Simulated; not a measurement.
# Geometry relaxation, with input and output: Te (part 1 of 2)

Te (P3₁21, 3 atoms in the cell), computed with DFT r2SCAN, scalar-relativistic, plane waves, PAW, no spin polarisation.

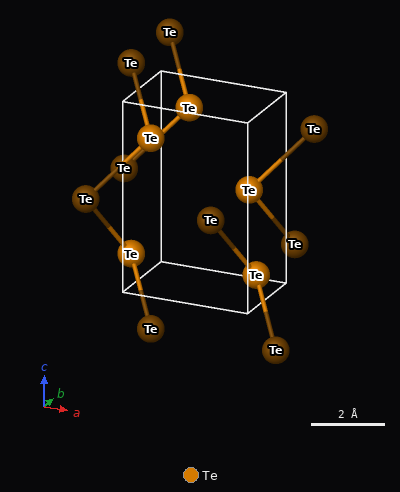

Figure 1. The structure as given in the input (ball-and-stick view of the cell of the calculation, seen slightly off an axis; neighbours outside the cell are drawn fainter).

Key numbers

| quantity | value |
| --- | --- |
| outcome | converged |
| space group (tolerance 0.01 Å) | P3₁21 (152) |
| electrons treated | 48 |
| free energy | −20984.4445 eV |
| Fermi energy | 8.892 eV |
| gap on the k-point mesh | 0.59 eV |
| pressure | 1.23 GPa |
| final volume | 101.92 Å³ |
| largest force (length of the vector) at the end | under 0.001 eV/Å |
| final cell | a = 4.458 Å, b = 4.458 Å, c = 5.921 Å, α = 90.00°, β = 90.00°, γ = 120.00° |
| hardware | 4 threads of Intel Xeon (Granite Rapids), 32 GiB of memory available, shared host |
| wall time | 35 s (CPU time 2.2 min) |
| peak memory | 0.71 GiB |

Input
```yaml
crystal:
  lattice:
    - [4.698681752, 0.0, 0.0]
    - [-2.349340876, 4.0691777616, 0.0]
    - [0.0, 0.0, 5.3308116731]
  atoms:
    - { symbol: Te, position: [0.2254, 0.0, 0.8333333333] }
    - { symbol: Te, position: [0.0, 0.2254, 0.1666666667] }
    - { symbol: Te, position: [0.7746, 0.7746, 0.5] }
basis:
  ecutwfc: 500
  ecutrho_ratio: 4
kpoints:
  mp_grid: { grid: [8, 8, 6] }
hamiltonian:
  xc: r2scan
scf:
  occupations: { method: gaussian, width: 0.05 }
output:
  forces: true
  stress: true
  eigenvalues: true
relax:
  f_tol: 0.02
  max_steps: 40
  cell: { stress_tol: 0.2, fix: [volume] }
```

Command:
```bash
dft run input.yaml --threads 4 --pin off --max-ram 9216MiB --backend cpu --events-out ev --progress --plain --runs-dir out
```

The program's output
```
Engine: dft, x86_64-unknown-linux-gnu
Pseudopotentials: kind: paw
Pseudopotential: Te, paw, valence charge 16, recommended cutoff 500 eV (meta_gga), Te.paw
Functional definition: r2SCAN
  parameter k0 = 0.174
  parameter k1 = 0.065
  parameter a1 = 4.9479
  exchange = r2scan_x(k0 = k0, k1 = k1, a1 = a1)
  correlation = r2scan_c
Crystal: 3 atoms, lattice volume = 101.924 Å³
Basis set: ecut = 500 eV, 2605 PW (Γ), exchange–correlation on 144×144×160 points (64 copies of the dense FFT grid, shifted against one another)
Bands: 29, of which v1, the nominal top of the filled ones, is band 24 counted from 1 (23 counted from 0)
Symmetry: 6 space group operations
Space group: P3121 (ITA 152), of the structure as read, at distance tolerance 4.7e-5 Å
k-points: 50 of 384 (time reversal used)
Non-local potential: Te, projectors of the file, l = 0: 2, l = 1: 2, l = 2: 2, l = 3: 2
PAW form: soft (Blöchl's): semilocal exchange-correlation on the pseudo side does not see the compensation charge
PAW frozen core: Te, regenerated for the run's functional (the file was generated under x = pbe(κ = 0.804, μ = 0.2195149727645171), c = pbe(β = 0.06672455060314922))
PAW one-centre angular grid: Te, 590 points (default); XC on 160 Gauss nodes
Initial density: superposition of atomic densities (neutral atoms: chi_scale 0, normalization atom), corrected by the library's trained network
Initial wavefunctions: pseudopotential atomic-orbital guess
Functional: x = r2scan, c = r2scan; τ floored in thin density (d = 2e-4 eV/Å³)
SCF iter   1: F=—  HF=-20983.480814 eV  |F-HF|=—  |Δ(HF+E_count)|=         —  Δρ=2.80e-3  dr2=5.61e-3  dr2_τ=9.89e-3  ethr=1.77e-3  ⟨swp⟩=7.2  Hψ=6906  notcnv=0
preconditioner: auto → Resta (q_TF=auto, 2.406 Å⁻¹)  ε∞=3.5  [insulator: Δε(μ)=0.985 eV  Ē_g=9.899 eV  σ=0.050 eV  W_gap=1.00  n_scr=22 (ndim 8)  ℏωp=15.6 eV  f_vac=0.049  D(μ)=0.00/eV (n_scr^D=0)  ε∞_Penn≈3.5]
SCF iter   2: F=—  HF=-20983.506416 eV  |F-HF|=—  |Δ(HF+E_count)|=   2.56e-2  Δρ=1.80e-3  dr2=1.92e-3  dr2_τ=3.53e-5  ethr=1.17e-5  ⟨swp⟩=2.5  Hψ=3284  notcnv=0  defer=50
SCF iter   3: F=—  HF=-20983.507631 eV  |F-HF|=—  |Δ(HF+E_count)|=   1.22e-3  Δρ=5.71e-4  dr2=2.38e-4  dr2_τ=2.38e-5  ethr=3.99e-6  ⟨swp⟩=2.0  Hψ=2600  notcnv=0  defer=50
SCF iter   4: F=—  HF=-20983.507565 eV  |F-HF|=—  |Δ(HF+E_count)|=   6.66e-5  Δρ=2.04e-4  dr2=3.31e-5  dr2_τ=1.33e-6  ethr=4.95e-7  ⟨swp⟩=2.0  Hψ=2600  notcnv=0  defer=50
SCF iter   5: F=—  HF=-20983.507570 eV  |F-HF|=—  |Δ(HF+E_count)|=   5.08e-6  Δρ=3.00e-5  dr2=8.47e-7  dr2_τ=1.93e-8  ethr=6.90e-8  ⟨swp⟩=2.0  Hψ=2600  notcnv=0  defer=50
SCF iter   6: F=-20983.507570 eV  HF=-20983.507571 eV  |F-HF|=1.95e-8  |Δ(HF+E_count)|=   9.11e-7  Δρ=6.43e-6  dr2=4.90e-8  dr2_τ=2.25e-9  ethr=2.08e-10  ⟨swp⟩=10.8  Hψ=6743  notcnv=0
SCF 1 converged in 6 iterations: F = -20983.507570 eV  dr2 = 4.90e-8
  greatest PAW one-centre occupation: 0.997 electrons in one spin orbital (limit 2), on the Te atom at site 1 (counted from 0), in its partial waves of l = 2
relax step   1: F+E_penalty+E_count = -20983.50757049 eV  Δ(F+E_penalty+E_count) = +0.000e0 eV  max|allowed force component| = 3.239e0 eV/Å  Δτ_max = 0.0000 Å  P = +13.403 GPa  Ω = 101.924 Å³  fix = [volume]  reactions: volume +13.403 GPa  (6 SCF iters, dr2 threshold 1.00e-7 eV, accepted)
Initial density: handed on by an earlier stage of this run
Initial wavefunctions: those handed on with the density
iter 1 solved again at ethr=1.69e-4 eV; its pass at ethr=3.10e-3 eV (dr2=8.12e-2 eV) is discarded
SCF iter   1: F=—  HF=-20983.646701 eV  |F-HF|=—  |Δ(HF+E_count)|=         —  Δρ=9.56e-3  dr2=8.14e-2  dr2_τ=9.46e-1  ethr=1.69e-4  ⟨swp⟩=1.2  Hψ=8507  notcnv=0
preconditioner: auto → Resta (q_TF=auto, 2.406 Å⁻¹)  ε∞=3.9  [insulator: Δε(μ)=0.152 eV  Ē_g=9.143 eV  σ=0.050 eV  W_gap=0.73  n_scr=22 (ndim 8)  ℏωp=15.6 eV  f_vac=0.039  D(μ)=0.21/eV (n_scr^D=0)  ε∞_Penn≈3.9]
SCF iter   2: F=—  HF=-20984.332675 eV  |F-HF|=—  |Δ(HF+E_count)|=   6.86e-1  Δρ=5.53e-3  dr2=2.08e-2  dr2_τ=4.68e-4  ethr=1.69e-4  ⟨swp⟩=3.5  Hψ=3271  notcnv=0
SCF iter   3: F=—  HF=-20984.336720 eV  |F-HF|=—  |Δ(HF+E_count)|=   4.05e-3  Δρ=2.81e-3  dr2=5.22e-3  dr2_τ=1.20e-4  ethr=4.34e-5  ⟨swp⟩=3.0  Hψ=2886  notcnv=0
SCF iter   4: F=—  HF=-20984.339220 eV  |F-HF|=—  |Δ(HF+E_count)|=   2.50e-3  Δρ=3.16e-4  dr2=1.50e-4  dr2_τ=5.36e-6  ethr=1.09e-5  ⟨swp⟩=2.0  Hψ=2006  notcnv=0  defer=1
SCF iter   5: F=—  HF=-20984.339267 eV  |F-HF|=—  |Δ(HF+E_count)|=   4.66e-5  Δρ=1.63e-4  dr2=4.11e-5  dr2_τ=4.17e-7  ethr=3.12e-7  ⟨swp⟩=2.0  Hψ=1899  notcnv=0  defer=1
SCF iter   6: F=—  HF=-20984.339271 eV  |F-HF|=—  |Δ(HF+E_count)|=   4.23e-6  Δρ=4.42e-5  dr2=2.88e-6  dr2_τ=2.60e-8  ethr=8.56e-8  ⟨swp⟩=2.9  Hψ=2572  notcnv=0  defer=1
SCF iter   7: F=—  HF=-20984.339271 eV  |F-HF|=—  |Δ(HF+E_count)|=   6.28e-8  Δρ=1.81e-5  dr2=5.42e-7  dr2_τ=3.49e-9  ethr=6.00e-9  ⟨swp⟩=2.0  Hψ=1743  notcnv=0  defer=1
SCF iter   8: F=-20984.339271 eV  HF=-20984.339271 eV  |F-HF|=3.26e-8  |Δ(HF+E_count)|=   4.50e-8  Δρ=5.36e-6  dr2=5.68e-8  dr2_τ=4.28e-10  ethr=6.25e-10  ⟨swp⟩=6.8  Hψ=5940  notcnv=0
SCF 2 converged in 8 iterations: F = -20984.339271 eV  dr2 = 5.68e-8
  greatest PAW one-centre occupation: 0.997 electrons in one spin orbital (limit 2), on the Te atom at site 2 (counted from 0), in its partial waves of l = 2
relax step   2: F+E_penalty+E_count = -20984.33927113 eV  Δ(F+E_penalty+E_count) = -8.317e-1 eV  max|allowed force component| = 1.015e-1 eV/Å  Δτ_max = 0.1934 Å  P = +2.876 GPa  Ω = 101.924 Å³  energy of the carried Pulay correction = +4.280e-18 eV  fix = [volume]  reactions: volume +2.876 GPa  (8 SCF iters, dr2 threshold 3.00e-7 eV, accepted)
Basis set: ecut = 500 eV, 2583 PW (Γ), exchange–correlation on 144×144×160 points (64 copies of the dense FFT grid, shifted against one another)
iter 1 solved again at ethr=7.87e-6 eV; its pass at ethr=3.10e-3 eV (dr2=3.78e-3 eV) is discarded
SCF iter   1: F=—  HF=-20984.382398 eV  |F-HF|=—  |Δ(HF+E_count)|=         —  Δρ=2.18e-3  dr2=4.46e-3  dr2_τ=1.43e-2  ethr=7.87e-6  ⟨swp⟩=2.0  Hψ=9009  notcnv=0
preconditioner: auto → Resta (q_TF=auto, 2.406 Å⁻¹)  ε∞=3.9  [insulator: Δε(μ)=0.397 eV  Ē_g=9.205 eV  σ=0.050 eV  W_gap=1.00  n_scr=22 (ndim 8)  ℏωp=15.6 eV  f_vac=0.034  D(μ)=0.00/eV (n_scr^D=0)  ε∞_Penn≈3.9]
SCF iter   2: F=—  HF=-20984.405137 eV  |F-HF|=—  |Δ(HF+E_count)|=   2.27e-2  Δρ=1.11e-3  dr2=1.23e-3  dr2_τ=1.11e-5  ethr=7.87e-6  ⟨swp⟩=2.0  Hψ=2150  notcnv=0
SCF iter   3: F=—  HF=-20984.405421 eV  |F-HF|=—  |Δ(HF+E_count)|=   2.84e-4  Δρ=3.16e-4  dr2=1.04e-4  dr2_τ=1.66e-6  ethr=2.56e-6  ⟨swp⟩=2.0  Hψ=1862  notcnv=0
SCF iter   4: F=—  HF=-20984.405496 eV  |F-HF|=—  |Δ(HF+E_count)|=   7.44e-5  Δρ=8.52e-5  dr2=7.09e-6  dr2_τ=1.26e-7  ethr=2.17e-7  ⟨swp⟩=2.0  Hψ=1900  notcnv=0
SCF iter   5: F=—  HF=-20984.405504 eV  |F-HF|=—  |Δ(HF+E_count)|=   8.02e-6  Δρ=2.73e-5  dr2=8.15e-7  dr2_τ=1.58e-8  ethr=1.48e-8  ⟨swp⟩=2.0  Hψ=1900  notcnv=0
SCF iter   6: F=-20984.405504 eV  HF=-20984.405504 eV  |F-HF|=1.71e-8  |Δ(HF+E_count)|=   5.95e-7  Δρ=4.68e-6  dr2=2.12e-8  dr2_τ=2.77e-10  ethr=6.25e-10  ⟨swp⟩=7.1  Hψ=6747  notcnv=0
SCF 3 converged in 6 iterations: F = -20984.405504 eV  dr2 = 2.12e-8
  greatest PAW one-centre occupation: 0.997 electrons in one spin orbital (limit 2), on the Te atom at site 0 (counted from 0), in its partial waves of l = 2
relax step   3: F+E_penalty+E_count = -20984.40550437 eV  Δ(F+E_penalty+E_count) = -6.623e-2 eV  max|allowed force component| = 8.381e-2 eV/Å  Δτ_max = 0.0076 Å  P = +2.425 GPa  Ω = 101.924 Å³  fix = [volume]  reactions: volume +2.425 GPa  (6 SCF iters, dr2 threshold 3.00e-7 eV, accepted)
iter 1 solved again at ethr=1.08e-5 eV; its pass at ethr=3.10e-3 eV (dr2=5.19e-3 eV) is discarded
SCF iter   1: F=—  HF=-20984.413270 eV  |F-HF|=—  |Δ(HF+E_count)|=         —  Δρ=2.30e-3  dr2=5.26e-3  dr2_τ=1.68e-2  ethr=1.08e-5  ⟨swp⟩=1.8  Hψ=9067  notcnv=0
preconditioner: auto → Resta (q_TF=auto, 2.406 Å⁻¹)  ε∞=3.9  [insulator: Δε(μ)=0.611 eV  Ē_g=9.167 eV  σ=0.050 eV  W_gap=1.00  n_scr=22 (ndim 8)  ℏωp=15.6 eV  f_vac=0.029  D(μ)=0.00/eV (n_scr^D=0)  ε∞_Penn≈3.9]
SCF iter   2: F=—  HF=-20984.442153 eV  |F-HF|=—  |Δ(HF+E_count)|=   2.89e-2  Δρ=1.19e-3  dr2=1.54e-3  dr2_τ=1.48e-5  ethr=1.08e-5  ⟨swp⟩=2.0  Hψ=2150  notcnv=0
SCF iter   3: F=—  HF=-20984.442480 eV  |F-HF|=—  |Δ(HF+E_count)|=   3.27e-4  Δρ=3.50e-4  dr2=1.45e-4  dr2_τ=2.30e-6  ethr=3.20e-6  ⟨swp⟩=2.0  Hψ=1836  notcnv=0
SCF iter   4: F=—  HF=-20984.442561 eV  |F-HF|=—  |Δ(HF+E_count)|=   8.07e-5  Δρ=9.49e-5  dr2=8.25e-6  dr2_τ=1.94e-7  ethr=3.02e-7  ⟨swp⟩=2.0  Hψ=1900  notcnv=0
SCF iter   5: F=—  HF=-20984.442569 eV  |F-HF|=—  |Δ(HF+E_count)|=   8.12e-6  Δρ=3.51e-5  dr2=1.32e-6  dr2_τ=3.52e-8  ethr=1.72e-8  ⟨swp⟩=2.0  Hψ=1900  notcnv=0
SCF iter   6: F=-20984.442570 eV  HF=-20984.442570 eV  |F-HF|=3.07e-8  |Δ(HF+E_count)|=   6.12e-7  Δρ=6.84e-6  dr2=4.76e-8  dr2_τ=5.56e-10  ethr=6.25e-10  ⟨swp⟩=7.2  Hψ=6886  notcnv=0
SCF 4 converged in 6 iterations: F = -20984.442570 eV  dr2 = 4.76e-8
relax step   4: F+E_penalty+E_count = -20984.44256974 eV  Δ(F+E_penalty+E_count) = -3.707e-2 eV  max|allowed force component| = 5.566e-2 eV/Å  Δτ_max = 0.0048 Å  P = +1.530 GPa  Ω = 101.924 Å³  energy of the carried Pulay correction = +8.559e-18 eV  fix = [volume]  reactions: volume +1.530 GPa  (6 SCF iters, dr2 threshold 3.00e-7 eV, accepted)
Basis set: ecut = 500 eV, 2559 PW (Γ), exchange–correlation on 144×144×160 points (64 copies of the dense FFT grid, shifted against one another)
iter 1 solved again at ethr=1.48e-6 eV; its pass at ethr=3.10e-3 eV (dr2=7.12e-4 eV) is discarded
SCF iter   1: F=—  HF=-20984.429263 eV  |F-HF|=—  |Δ(HF+E_count)|=         —  Δρ=1.01e-3  dr2=7.30e-4  dr2_τ=1.49e-2  ethr=1.48e-6  ⟨swp⟩=2.6  Hψ=9000  notcnv=0
preconditioner: auto → Resta (q_TF=auto, 2.406 Å⁻¹)  ε∞=3.9  [insulator: Δε(μ)=0.563 eV  Ē_g=9.108 eV  σ=0.050 eV  W_gap=1.00  n_scr=22 (ndim 8)  ℏωp=15.6 eV  f_vac=0.027  D(μ)=0.00/eV (n_scr^D=0)  ε∞_Penn≈3.9]
SCF iter   2: F=—  HF=-20984.441114 eV  |F-HF|=—  |Δ(HF+E_count)|=   1.19e-2  Δρ=6.71e-4  dr2=3.02e-4  dr2_τ=5.28e-6  ethr=1.48e-6  ⟨swp⟩=2.3  Hψ=2893  notcnv=0
SCF iter   3: F=—  HF=-20984.441212 eV  |F-HF|=—  |Δ(HF+E_count)|=   9.75e-5  Δρ=1.61e-4  dr2=3.31e-5  dr2_τ=2.15e-6  ethr=6.29e-7  ⟨swp⟩=3.0  Hψ=2680  notcnv=0
SCF iter   4: F=—  HF=-20984.441212 eV  |F-HF|=—  |Δ(HF+E_count)|=   6.18e-7  Δρ=6.46e-5  dr2=4.71e-6  dr2_τ=1.02e-7  ethr=6.89e-8  ⟨swp⟩=3.0  Hψ=2650  notcnv=0
SCF iter   5: F=—  HF=-20984.441216 eV  |F-HF|=—  |Δ(HF+E_count)|=   3.30e-6  Δρ=1.97e-5  dr2=3.88e-7  dr2_τ=1.02e-8  ethr=9.80e-9  ⟨swp⟩=3.0  Hψ=2650  notcnv=0
SCF iter   6: F=-20984.441216 eV  HF=-20984.441216 eV  |F-HF|=1.03e-8  |Δ(HF+E_count)|=   3.82e-7  Δρ=3.18e-6  dr2=7.78e-9  dr2_τ=1.42e-10  ethr=4.03e-10  ⟨swp⟩=6.6  Hψ=5989  notcnv=0
SCF 5 converged in 6 iterations: F = -20984.441216 eV  dr2 = 7.78e-9
relax step   5: F+E_penalty+E_count = -20984.44121615 eV  Δ(F+E_penalty+E_count) = +1.354e-3 eV  max|allowed force component| = 1.016e-1 eV/Å  Δτ_max = 0.0245 Å  P = +0.732 GPa  Ω = 101.924 Å³  fix = [volume]  (6 SCF iters, dr2 threshold 1.94e-7 eV, rejected (line search))
Basis set: ecut = 500 eV, 2595 PW (Γ), exchange–correlation on 144×144×160 points (64 copies of the dense FFT grid, shifted against one another)
iter 1 solved again at ethr=8.70e-7 eV; its pass at ethr=3.10e-3 eV (dr2=4.17e-4 eV) is discarded
SCF iter   1: F=—  HF=-20984.438058 eV  |F-HF|=—  |Δ(HF+E_count)|=         —  Δρ=6.83e-4  dr2=3.16e-4  dr2_τ=6.72e-3  ethr=8.70e-7  ⟨swp⟩=3.0  Hψ=8056  notcnv=0
preconditioner: auto → Resta (q_TF=auto, 2.406 Å⁻¹)  ε∞=3.9  [insulator: Δε(μ)=0.594 eV  Ē_g=9.148 eV  σ=0.050 eV  W_gap=1.00  n_scr=22 (ndim 8)  ℏωp=15.6 eV  f_vac=0.027  D(μ)=0.00/eV (n_scr^D=0)  ε∞_Penn≈3.9]
SCF iter   2: F=—  HF=-20984.443720 eV  |F-HF|=—  |Δ(HF+E_count)|=   5.66e-3  Δρ=4.44e-4  dr2=1.30e-4  dr2_τ=2.18e-6  ethr=6.58e-7  ⟨swp⟩=3.1  Hψ=3161  notcnv=0
SCF iter   3: F=—  HF=-20984.443762 eV  |F-HF|=—  |Δ(HF+E_count)|=   4.21e-5  Δρ=1.12e-4  dr2=1.50e-5  dr2_τ=9.50e-7  ethr=2.70e-7  ⟨swp⟩=3.0  Hψ=2650  notcnv=0
SCF iter   4: F=—  HF=-20984.443760 eV  |F-HF|=—  |Δ(HF+E_count)|=   1.60e-6  Δρ=4.36e-5  dr2=2.13e-6  dr2_τ=3.84e-8  ethr=3.13e-8  ⟨swp⟩=3.0  Hψ=2664  notcnv=0
SCF iter   5: F=—  HF=-20984.443760 eV  |F-HF|=—  |Δ(HF+E_count)|=   3.74e-7  Δρ=1.23e-5  dr2=1.41e-7  dr2_τ=3.50e-9  ethr=4.44e-9  ⟨swp⟩=3.0  Hψ=2668  notcnv=0
SCF iter   6: F=—  HF=-20984.443760 eV  |F-HF|=—  |Δ(HF+E_count)|=   1.50e-7  Δρ=1.90e-6  dr2=2.48e-9  dr2_τ=5.35e-11  ethr=2.94e-10  ⟨swp⟩=3.0  Hψ=3054  notcnv=0
SCF iter   7: F=-20984.443760 eV  HF=-20984.443760 eV  |F-HF|=6.55e-11  |Δ(HF+E_count)|=   4.67e-9  Δρ=3.75e-7  dr2=2.04e-10  dr2_τ=2.59e-12  ethr=1.00e-12  ⟨swp⟩=5.6  Hψ=4927  notcnv=0
SCF 6 converged in 7 iterations: F = -20984.443760 eV  dr2 = 2.04e-10
```
